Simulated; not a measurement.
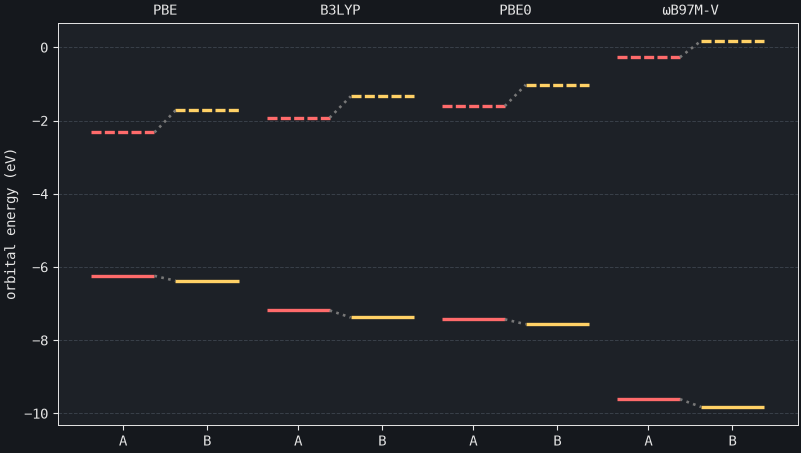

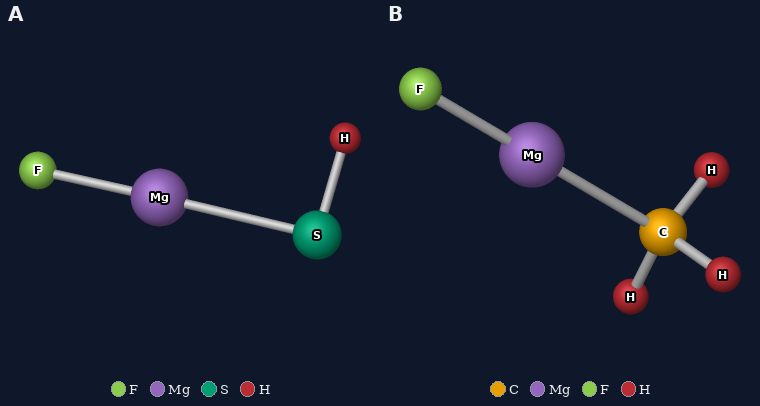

One change: A, MgHSF (SMILES [F][Mg][SH]), becomes B, CH₃FMg (SMILES [CH3][Mg][F]). SH on Mg is replaced by CH₃. HOMO (solid) and LUMO (dashed) computed in def2-TZVPP at PBE0-D4/def2-TZVP geometries, both minima by their frequencies, gas phase. Empty levels above zero depend strongly on the basis.

What does the change do to HOMO and LUMO?

Answer. PBE: the HOMO falls by 0.13 eV, the LUMO rises by 0.60 eV, and the separation goes from 3.92 to 4.65 eV. B3LYP: the HOMO falls by 0.19 eV, the LUMO rises by 0.59 eV, and the separation goes from 5.26 to 6.04 eV. PBE0: the HOMO falls by 0.13 eV, the LUMO rises by 0.58 eV, and the separation goes from 5.82 to 6.54 eV. ωB97M-V: the HOMO falls by 0.21 eV, the LUMO rises by 0.45 eV, and the separation goes from 9.34 to 10.00 eV.

Do the functionals agree on the effect?

Answer. They agree on the direction for both levels; the HOMO shift lies between −0.21 and −0.13 eV and the LUMO shift between 0.45 and 0.60 eV, while the separations themselves differ by up to 5.4 eV between functionals.
